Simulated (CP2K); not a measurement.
**HNC (hydrogen isocyanide): HF/STO-3G**

What is the vertical ionisation energy of HNC (hydrogen isocyanide) at HF/STO-3G? 

Program for the calculation: CP2K 2026.2.

### Step 1. The structure to begin with

HNC has 3 atoms, charge 0, and is taken as a singlet. SMILES: `[C-]#[NH+]`. The coordinates come from a PBE0-D4/def2-TZVP relaxation.

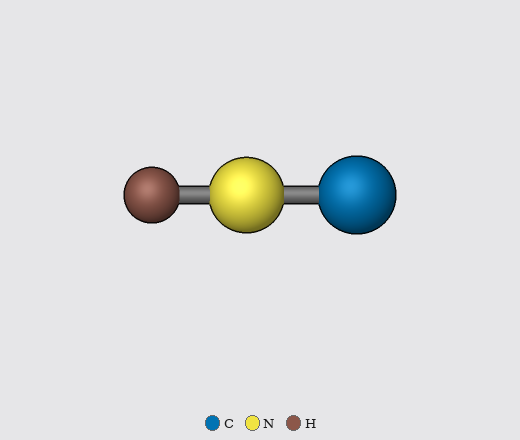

Viewed from a chosen angle; carbon blue, nitrogen yellow, hydrogen brown.

### Step 2. A single-point energy at HF/STO-3G

Input file job.inp:

```
&GLOBAL
   PROJECT_NAME job
   RUN_TYPE ENERGY
   PRINT_LEVEL MEDIUM
&END

&FORCE_EVAL
   METHOD QUICKSTEP
   &DFT
      BASIS_SET_FILE_NAME ./sto_3g.basis
      POTENTIAL_FILE_NAME POTENTIAL
      &QS
         METHOD GAPW
         EPS_DEFAULT 1.0E-10
      &END
      &MGRID
         CUTOFF 280
         REL_CUTOFF 50
         NGRIDS 4
      &END
      &POISSON
         PERIODIC NONE
         POISSON_SOLVER WAVELET
      &END
      &SCF
         SCF_GUESS ATOMIC
         EPS_SCF 1.0E-06
         MAX_SCF 40
         &OT
            MINIMIZER DIIS
            PRECONDITIONER FULL_SINGLE_INVERSE
         &END
         &OUTER_SCF
            EPS_SCF 1.0E-06
            MAX_SCF 5
         &END
      &END
      &XC
         &XC_FUNCTIONAL NONE
         &END
         &HF
            FRACTION 1
            &SCREENING
               EPS_SCHWARZ 1.0E-10
            &END
            &MEMORY
               MAX_MEMORY 1050
            &END
         &END
      &END
      &PRINT
         &MOMENTS
            PERIODIC F
            REFERENCE COM
            MAX_MOMENT 1
         &END
         &MO_CUBES
            NLUMO 3
            NHOMO -1
            WRITE_CUBE F
         &END
         &LOWDIN ON
         &END
         &HIRSHFELD OFF
         &END
      &END
   &END
   &SUBSYS
      &CELL
         ABC 11.7 11.7 11.7
         PERIODIC NONE
      &END
      &COORD
         SCALED T
         C    0.44805427   0.57363120   0.47987692
         N    0.50402692   0.49435000   0.50156410
         H    0.55194573   0.42636880   0.52012308
      &END
      &KIND C
         BASIS_SET STO-3G
         POTENTIAL ALL
         LEBEDEV_GRID 194
         RADIAL_GRID 100
      &END
      &KIND N
         BASIS_SET STO-3G
         POTENTIAL ALL
         LEBEDEV_GRID 194
         RADIAL_GRID 100
      &END
      &KIND H
         BASIS_SET STO-3G
         POTENTIAL ALL
         LEBEDEV_GRID 194
         RADIAL_GRID 100
      &END
   &END
&END
```

Command:

```
$ OMP_NUM_THREADS=1 cp2k.psmp job.inp > job.out
```

Log:

```text
CP2K| version string:                                       CP2K version 2026.2
[...]
 GLOBAL| Method name                                                        CP2K
[...]
 GLOBAL| Run type                                                         ENERGY
[...]
 DFT| Spin restricted Kohn-Sham (RKS) calculation                            RKS
 DFT| Multiplicity                                                             1
[...]
 DFT| Charge                                                                   0
[...]
 QS| Method:                                                                GAPW
[...]
 QS| Density cutoff [a.u.]:                                                140.0
[...]
 QS| Relative density cutoff [a.u.]:                                        25.0
[...]
                             - Atoms:                                          3
[...]
                             - Spherical basis functions:                     11
[...]
 Number of electrons:                                                         14
[...]
     1 OT DIIS     0.80E-01    0.9     1.93343418       -86.9412169557 -8.69E+01
[...]
    14 OT DIIS     0.80E-01    0.5     0.00000090       -91.6453178535 -3.81E-12
  *** SCF run converged in    14 steps ***
[...]
  Overlap energy of the core charge distribution:               0.00002361558489
  Self energy of the core charge distribution:                -78.32279732110520
  Core Hamiltonian energy:                                    -13.29003018995708
  Hartree energy:                                              29.81629563922663
  Exchange-correlation energy:                                  0.00000000000000
  Hartree-Fock Exchange energy:                               -12.16622831492593
[...]
                     Mulliken Population Analysis
 #  Atom  Element  Kind  Atomic population                           Net charge
       1     C        1          5.863491                              0.136509
       2     N        2          7.403166                             -0.403166
       3     H        3          0.733343                              0.266657
 # Total charge                             14.000000                 -0.000000
[...]
  Dipole moment [Debye]
    X=  0.1375787E+01 Y= -0.1951202E+01 Z=  0.5328865E+00  Total=      2.4462104
[...]
 HOMO - LUMO gap [eV] :   20.831680
 ENERGY| Total FORCE_EVAL ( QS ) energy [hartree]            -91.645317853503443
[...]
```

Run time: 27 s. Hardware: 1 thread of Arm Neoverse V2, shared host; peak memory 0.71 GiB.

### Step 3. The doublet cation at the same level

Input file molecule.xyz:

```xyz
3

C     -0.623470     0.883520    -0.241540
N      0.031410    -0.044070     0.012200
H      0.592060    -0.839450     0.229340
```

Input file run.inp:

```
&GLOBAL
  PROJECT run
  RUN_TYPE ENERGY
  PRINT_LEVEL MEDIUM
&END GLOBAL

&FORCE_EVAL
  METHOD Quickstep
  &DFT
    BASIS_SET_FILE_NAME ./sto_3g.basis
    POTENTIAL_FILE_NAME POTENTIAL
    CHARGE 1
    MULTIPLICITY 2
    LSD T
    &QS
      METHOD GAPW
      EPS_DEFAULT 1.0E-10
    &END QS
    &MGRID
      CUTOFF 280
      REL_CUTOFF 50
      NGRIDS 4
    &END MGRID
    &POISSON
      PERIODIC NONE
      POISSON_SOLVER WAVELET
    &END POISSON
    &SCF
      SCF_GUESS ATOMIC
      EPS_SCF 1.0E-06
      MAX_SCF 50
      &OT
        MINIMIZER DIIS
        PRECONDITIONER FULL_SINGLE_INVERSE
      &END OT
      &OUTER_SCF
        EPS_SCF 1.0E-06
        MAX_SCF 8
      &END OUTER_SCF
    &END SCF
    &XC
      &XC_FUNCTIONAL NONE
      &END XC_FUNCTIONAL
      &HF
        FRACTION 1
        &SCREENING
          EPS_SCHWARZ 1.0E-10
        &END SCREENING
        &MEMORY
          MAX_MEMORY 1050
        &END MEMORY
      &END HF
    &END XC
    &PRINT
      &MOMENTS
        PERIODIC F
        REFERENCE COM
        MAX_MOMENT 1
      &END MOMENTS
      &MO_CUBES
        NLUMO 3
        NHOMO -1
        WRITE_CUBE F
      &END MO_CUBES
      &LOWDIN ON
      &END LOWDIN
      &HIRSHFELD OFF
      &END HIRSHFELD
    &END PRINT
  &END DFT
  &SUBSYS
    &CELL
      ABC 11.7 11.7 11.7
      PERIODIC NONE
    &END CELL
    &TOPOLOGY
      COORD_FILE_NAME molecule.xyz
      COORD_FILE_FORMAT XYZ
      &CENTER_COORDINATES
      &END CENTER_COORDINATES
    &END TOPOLOGY
    &KIND C
      BASIS_SET STO-3G
      POTENTIAL ALL
      LEBEDEV_GRID 194
      RADIAL_GRID 100
    &END KIND
    &KIND N
      BASIS_SET STO-3G
      POTENTIAL ALL
      LEBEDEV_GRID 194
      RADIAL_GRID 100
    &END KIND
    &KIND H
      BASIS_SET STO-3G
      POTENTIAL ALL
      LEBEDEV_GRID 194
      RADIAL_GRID 100
    &END KIND
  &END SUBSYS
&END FORCE_EVAL
```

Command:

```
$ OMP_NUM_THREADS=1 cp2k.psmp -i run.inp -o run.out
```

Log:

```text
CP2K| version string:                                       CP2K version 2026.2
[...]
 GLOBAL| Method name                                                        CP2K
[...]
 GLOBAL| Run type                                                         ENERGY
[...]
 DFT| Spin unrestricted (spin-polarized) Kohn-Sham calculation               UKS
 DFT| Multiplicity                                                             2
[...]
 DFT| Charge                                                                   1
[...]
 QS| Method:                                                                GAPW
[...]
 QS| Density cutoff [a.u.]:                                                140.0
[...]
 QS| Relative density cutoff [a.u.]:                                        25.0
[...]
                             - Atoms:                                          3
[...]
                             - Spherical basis functions:                     11
[...]
 Number of electrons:                                                          7
[...]
     1 OT DIIS     0.80E-01    1.0     1.04768134       -84.7542346482 -8.48E+01
[...]
    48 OT DIIS     0.80E-01    0.6     0.00000099       -91.3208004933 -7.74E-11
  *** SCF run converged in    48 steps ***
[...]
  Overlap energy of the core charge distribution:               0.00002361560412
  Self energy of the core charge distribution:                -78.32279732110520
  Core Hamiltonian energy:                                    -14.27325260974669
  Hartree energy:                                              30.85597544536903
  Exchange-correlation energy:                                  0.00000000000000
  Hartree-Fock Exchange energy:                               -11.77976205374206
[...]
                     Mulliken Population Analysis
 #  Atom  Element  Kind  Atomic population (alpha,beta) Net charge  Spin moment
       1     C        1         3.717526     1.644381     0.638093     2.073145
       2     N        2         2.960213     4.121272    -0.081485    -1.161059
       3     H        3         0.322261     0.234347     0.443392     0.087914
 # Total charge and spin        7.000000     6.000000     1.000000     1.000000
[...]
  Dipole moment [Debye]
    X=  0.4119951E+00 Y= -0.5858105E+00 Z=  0.1594733E+00  Total=      0.7337204
[...]
 HOMO - LUMO gap [eV] :   18.481849
 ENERGY| Total FORCE_EVAL ( QS ) energy [hartree]            -91.320800493271676
[...]
```

Run time: 63 s. Hardware: 1 thread of Arm Neoverse V2, shared host; peak memory 0.75 GiB.

### Step 4. Outcome

At HF/STO-3G:

| quantity | value |
| --- | --- |
| singlet HNC: total energy | -91.64532 Eh |
| singlet HNC: dipole moment | 2.45 D |
| singlet HNC: HOMO energy | -10.85 eV |
| singlet HNC: LUMO energy | 9.98 eV |
| singlet HNC: HOMO–LUMO gap | 20.83 eV |
| doublet cation: total energy | -91.32080 Eh |
| doublet cation: HOMO energy (highest over α and β) | -23.73 eV |
| doublet cation: LUMO energy (lowest over α and β) | -6.63 eV |
| doublet cation: ⟨S²⟩ | 1.238 |
| vertical ionisation energy (to the doublet cation) | 8.831 eV |

In words: The vertical ionisation energy comes to 8.83 eV (852 kJ/mol). −ε(HOMO) before ionisation, 10.85 eV, is 2.02 eV above this ionisation energy. In a minimal basis such a difference can be off by several eV, whatever the method. ⟨S²⟩ (doublet cation) is 1.24 where a pure doublet has 0.75: the reference is spin-contaminated.
